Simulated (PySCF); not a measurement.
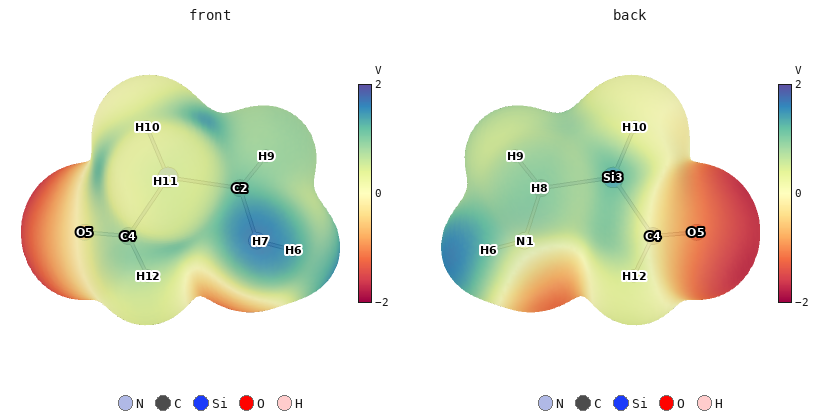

Figure. C$_{2}$H$_{7}$NOSi (SMILES NC[SiH2]C=O). The electrostatic potential painted on the density surface at 0.002 e/bohr³, seen from the front and from behind; the colour scale runs from red (negative) to blue (positive).

Geometry: GFN2-xTB.

Level of theory: PySCF 2.14.0, B3LYP/def2-SVPD, SCF density, gas phase.

```xyz
12

N    -1.4300    0.6748    0.5179
C    -0.9917   -0.2312   -0.5395
Si    0.7607   -0.8542   -0.0956
C     1.8381    0.7163    0.1376
O     2.9680    0.8341   -0.2646
H    -2.3053    1.1255    0.2714
H    -1.5822    0.1617    1.3791
H    -0.9680    0.3396   -1.4710
H    -1.6836   -1.0704   -0.7056
H     1.3140   -1.7160   -1.1385
H     0.7150   -1.5430    1.2005
H     1.3662    1.5621    0.6823
```

Which sites attract a positive test charge, and which a negative one?

Answer. A positive charge is drawn to the negative regions and a negative charge to the positive ones. The most negative region (about −1.7 V) lies over O5, the most positive (about +1.6 V) over H6 and H7. O5 is a likely acceptor of a hydrogen bond.

What dipole moment does the calculation give?

Answer. Its dipole moment is 4.06 D.

The TDDFT B3LYP/def2-SVPD run behind this (12 atoms in its input) took 38 s of wall time on one thread of Arm Neoverse N1, with a peak memory of 0.64 GiB. The host was shared with other jobs.
